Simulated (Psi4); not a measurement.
# CH2F2O (SMILES OC(F)F) at B2PLYP/6-31G(d) (density fitting, density fitting for correlation, spherical functions, sweep point 8)

Aim: the vertical singlet–triplet gap of CH2F2O at B2PLYP/6-31G* (density fitting, density fitting for correlation, spherical functions, sweep point 8), from 2 runs. 

The results are computed with Psi4 1.11.

4 further runs of the same task are left out: 4 set aside as unsound or not needed.

### 1 The system as given

The species is CH2F2O (6 atoms), meant as a singlet with charge 0. As SMILES, `OC(F)F`. Geometry: relaxed at PBE0-D4/def2-TZVP. This is one conformer, not always the lowest.

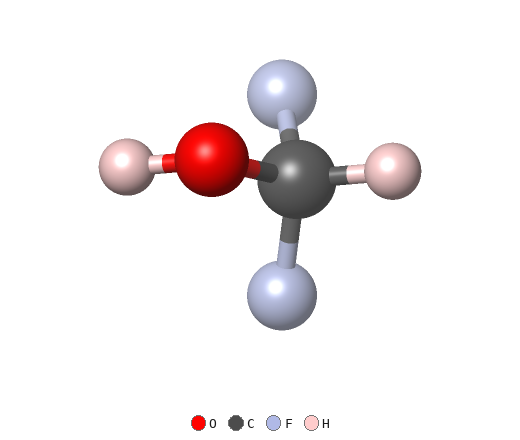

Viewed from a chosen angle; oxygen red, carbon dark grey, fluorine light blue, hydrogen pink.

### 2 A single-point energy at B2PLYP/6-31G(d) (density fitting, density fitting for correlation, spherical functions, sweep point 8)

calc.py reads:

```python
import psi4

psi4.set_memory('1600 MB')
psi4.set_num_threads(1)
psi4.set_output_file('psi4.out', False)

geom = psi4.geometry("""
0 1
O      0.095100     0.985600    -0.438500
C      0.060600    -0.137800     0.302200
F      0.876300    -1.092500    -0.208200
F     -1.179700    -0.684300     0.315100
H     -0.176600     0.772900    -1.340300
H      0.366200     0.092100     1.323500
symmetry c1
""")

psi4.set_options(dict(basis='6-31G*', puream=True, scf_type='df', num_frozen_docc=4, dft_radial_points=250, dft_spherical_points=1202))

e, wfn = psi4.energy("b2plyp", molecule=geom, return_wfn=True)
print(f'total energy {e:.8f} hartree = {e * 27.211386:.5f} eV')
```

Started as:

```
$ python calc.py
```

psi4.out:

```text
Psi4 1.11 release

   => Loading Basis Set <=

    Name: 6-31G*
    Role: ORBITAL
    Keyword: BASIS

         ---------------------------------------------------------
                                   SCF
                              RKS Reference
                        1 Threads,   1525 MiB Core
         ---------------------------------------------------------

  ==> Geometry <==

    Molecular point group: c1
    Full point group: C1

    Geometry (in Angstrom), charge = 0, multiplicity = 1:

       Center              X                  Y                   Z               Mass
    ------------   -----------------  -----------------  -----------------  -----------------
         O            0.143987575917     1.261652521351    -0.418305538683    15.994914619570
         C            0.109487575917     0.138252521351     0.322394461317    12.000000000000
         F            0.925187575917    -0.816447478649    -0.188005538683    18.998403162730
         F           -1.130812424083    -0.408247478649     0.335294461317    18.998403162730
         H           -0.127712424083     1.048952521351    -1.320105538683     1.007825032230
         H            0.415087575917     0.368152521351     1.343694461317     1.007825032230

  Running in c1 symmetry.

  Rotational constants: A =      0.34021  B =      0.33663  C =      0.18898 [cm^-1]
  Rotational constants: A =  10199.30429  B =  10091.84519  C =   5665.38696 [MHz]
  Nuclear repulsion =  134.988354426899463

  Charge       = 0
  Multiplicity = 1
  Electrons    = 34
  Nalpha       = 17
  Nbeta        = 17

  ==> Algorithm <==

  SCF Algorithm Type is DF.
  DIIS enabled.
  MOM disabled.
  Fractional occupation disabled.
  Guess Type is SAD.
  Energy threshold   = 1.00e-06
  Density threshold  = 1.00e-06
  Integral threshold = 1.00e-12

  ==> Primary Basis <==

  Basis Set: 6-31G*
    Blend: 6-31G*
    Number of shells: 28
    Number of basis functions: 60
    Number of Cartesian functions: 64
    Spherical Harmonics?: true
    Max angular momentum: 2

  ==> DFT Potential <==

   => LibXC <=

    Version 7.1.2

   => Composite Functional: B2PLYP <=

    B2PLYP Double Hybrid Exchange-Correlation Functional

    Deriv               =              1
    GGA                 =           TRUE
    Meta                =          FALSE

    Exchange Hybrid     =           TRUE
    MP2 Hybrid          =           TRUE

   => Exchange Functionals <=

    0.4700     XC_GGA_X_B88

   => Exact (HF) Exchange <=

    0.5300               HF

   => Correlation Functionals <=

    0.7300     XC_GGA_C_LYP

   => MP2 Correlation <=

    0.2700       MP2

   => LibXC Density Thresholds  <==

    XC_GGA_C_LYP:  1.00E-14
    XC_GGA_X_B88:  1.00E-15

   => Molecular Quadrature <=

    Radial Scheme          =       TREUTLER
    Pruning Scheme         =           NONE
    Nuclear Scheme         =       TREUTLER

    Blocking Scheme        =         OCTREE
    BS radius alpha        =              1
    Pruning alpha          =              1
    Radial Points          =            250
    Spherical Points       =           1202
    Total Points           =        1690152
    Total Blocks           =          11055
    Max Points             =            256
    Max Functions          =             59
    Weights Tolerance      =       1.00E-15

   => Loading Basis Set <=

    Name: (6-31G* AUX)
    Role: JKFIT
    Keyword: DF_BASIS_SCF

  ==> Integral Setup <==

  DFHelper Memory: AOs need 0.010 GiB; user supplied 0.010 GiB.
  SCF_SUBTYPE=INCORE selected. In-core MEM_DF algorithm will be used.
  Using in-core AOs.

  ==> MemDFJK: Density-Fitted J/K Matrices <==

    J tasked:                   Yes
    K tasked:                   Yes
    wK tasked:                   No
    Memory [MiB]:                10
    Algorithm:                 Core
    Schwarz Cutoff:           1E-12
    Mask sparsity (%):       0.1667
    Fitting Condition:        1E-10

   => Auxiliary Basis Set <=

  Basis Set: (6-31G* AUX)
    Blend: CC-PVDZ-JKFIT
    Number of shells: 114
    Number of basis functions: 326
    Number of Cartesian functions: 374
    Spherical Harmonics?: true
    Max angular momentum: 3

  Cached 33.3% of DFT collocation blocks in 0.865 [GiB].

  Minimum eigenvalue in the overlap matrix is 9.6297301160E-03.
  Reciprocal condition number of the overlap matrix is 2.3282245017E-03.
    Using symmetric orthogonalization.

  ==> Pre-Iterations <==

  SCF Guess: Superposition of Atomic Densities via on-the-fly atomic UHF (no occupation information).

   -------------------------
    Irrep   Nso     Nmo
   -------------------------
     A         60      60
   -------------------------
    Total      60      60
   -------------------------

  ==> Iterations <==

                           Total Energy        Delta E     RMS |[F,P]|

   @DF-RKS iter SAD:  -313.28661810573152   -3.13287e+02   0.00000e+00
   @DF-RKS iter   1:  -313.63475325649279   -3.48135e-01   8.94864e-03 DIIS/ADIIS
   @DF-RKS iter   2:  -313.64748513010682   -1.27319e-02   8.61021e-03 DIIS/ADIIS
   @DF-RKS iter   3:  -313.73572530084590   -8.82402e-02   4.13947e-04 DIIS/ADIIS
   @DF-RKS iter   4:  -313.73599014470904   -2.64844e-04   1.52066e-04 DIIS/ADIIS
   @DF-RKS iter   5:  -313.73602321673781   -3.30720e-05   5.09208e-05 DIIS
   @DF-RKS iter   6:  -313.73602639003326   -3.17330e-06   1.46004e-05 DIIS
   @DF-RKS iter   7:  -313.73602671523884   -3.25206e-07   2.89964e-06 DIIS
   @DF-RKS iter   8:  -313.73602673329134   -1.80525e-08   3.69662e-07 DIIS
  Energy and wave function converged.

  ==> Post-Iterations <==

   Electrons on quadrature grid:
      Ntotal   =   33.9999999964 ; deviation = -3.590e-09

    Orbital Energies [Eh]
    ---------------------

    Doubly Occupied:

       1A    -25.374298     2A    -25.374266     3A    -19.782141
       4A    -10.840959     5A     -1.434364     6A     -1.362579
       7A     -1.222347     8A     -0.807785     9A     -0.683335
      10A     -0.647853    11A     -0.645858    12A     -0.552680
      13A     -0.524482    14A     -0.491567    15A     -0.473790
      16A     -0.459198    17A     -0.422837

    Virtual:

      18A      0.131855    19A      0.190291    20A      0.250819
      21A      0.279187    22A      0.357745    23A      0.582909
      24A      0.582929    25A      0.648346    26A      0.824289
      27A      0.867416    28A      0.933501    29A      1.012778
      30A      1.042735    31A      1.169728    32A      1.313014
      33A      1.315320    34A      1.321762    35A      1.408668
      36A      1.482690    37A      1.489784    38A      1.497742
      39A      1.531680    40A      1.680365    41A      1.754483
      42A      1.877279    43A      1.886956    44A      1.925743
      45A      1.972841    46A      2.008141    47A      2.046361
      48A      2.090001    49A      2.151653    50A      2.211108
      51A      2.308889    52A      2.368374    53A      2.392839
      54A      2.489051    55A      2.706418    56A      2.798812
      57A      2.849067    58A      3.017708    59A      3.162753
      60A      3.194723

    Final Occupation by Irrep:
              A
    DOCC [    17 ]
    NA   [    17 ]
    NB   [    17 ]

  @DF-RKS Final Energy:  -313.73602673329134

   => Energetics <=

    Nuclear Repulsion Energy =            134.9883544268994626
    One-Electron Energy =                -702.9476138625013846
    Two-Electron Energy =                 271.3375843720988883
    DFT Exchange-Correlation Energy =     -17.1143516697883520
    Empirical Dispersion Energy =           0.0000000000000000
    VV10 Nonlocal Energy =                  0.0000000000000000
    Total Energy =                       -313.7360267332913395

Computation Completed

Properties will be evaluated at   0.000000,   0.000000,   0.000000 [a0]

Properties computed using the SCF density matrix

 Multipole Moments:

 ------------------------------------------------------------------------------------
     Multipole            Electronic (a.u.)      Nuclear  (a.u.)        Total (a.u.)
 ------------------------------------------------------------------------------------

 L = 1.  Multiply by 2.5417464519 to convert [e a0] to [Debye]
 Dipole X            :         -0.4647062            0.4640744           -0.0006318
 Dipole Y            :         -2.2717366            2.4898762            0.2181396
 Dipole Z            :         -0.0535786           -0.1188417           -0.1724202
 Magnitude           :                                                    0.2780540

 ------------------------------------------------------------------------------------

	total time  =         25 seconds =       0.42 minutes

   => Loading Basis Set <=

    Name: (6-31G* AUX)
    Role: RIFIT
    Keyword: DF_BASIS_MP2

	 --------------------------------------------------------
	                          DF-MP2
	      2nd-Order Density-Fitted Moller-Plesset Theory
	              RMP2 Wavefunction,   1 Threads

	 --------------------------------------------------------

   => Auxiliary Basis Set <=

  Basis Set: (6-31G* AUX)
    Blend: CC-PVDZ-RI
    Number of shells: 84
    Number of basis functions: 252
    Number of Cartesian functions: 294
    Spherical Harmonics?: true
    Max angular momentum: 3

	 --------------------------------------------------------
	                 NBF =    60, NAUX =   252
	 --------------------------------------------------------
	   CLASS    FOCC     OCC    AOCC    AVIR     VIR    FVIR
	   PAIRS       4      17      13      43      43       0
	 --------------------------------------------------------

	-----------------------------------------------------------
	 ==================> DF-MP2 Energies <====================
	-----------------------------------------------------------
	 Reference Energy          =    -313.7360267332913395 [Eh]
	 Singles Energy            =      -0.0000000000000000 [Eh]
	 Same-Spin Energy          =      -0.2143092980708913 [Eh]
	 Opposite-Spin Energy      =      -0.5574066461621016 [Eh]
	 Correlation Energy        =      -0.7717159442329928 [Eh]
	 Total Energy              =    -314.5077426775243339 [Eh]
	-----------------------------------------------------------
	 ================> DF-SCS-MP2 Energies <==================
	-----------------------------------------------------------
	 SCS Same-Spin Scale       =       0.3333333333333333 [-]
	 SCS Opposite-Spin Scale   =       1.2000000000000000 [-]
	 SCS Same-Spin Energy      =      -0.0714364326902971 [Eh]
	 SCS Opposite-Spin Energy  =      -0.6688879753945218 [Eh]
	 SCS Correlation Energy    =      -0.7403244080848189 [Eh]
	 SCS Total Energy          =    -314.4763511413761421 [Eh]
	-----------------------------------------------------------

    B2PLYP Energy Summary
    ---------------------
    DFT Reference Energy                  =  -313.7360267332913395
    Scaled MP2 Correlation                =    -0.2083633049429081
    @Final double-hybrid DFT total energy =  -313.9443900382342463

	total time  =          1 seconds =       0.02 minutes
```

The script printed:

```text
total energy -313.94439004 hartree = -8542.86198 eV
```

Wall time 26 s (1 thread of Intel Xeon Platinum 8488C (Sapphire Rapids), shared host); peak memory 1.3 GiB.

[end of part 1 of 2]
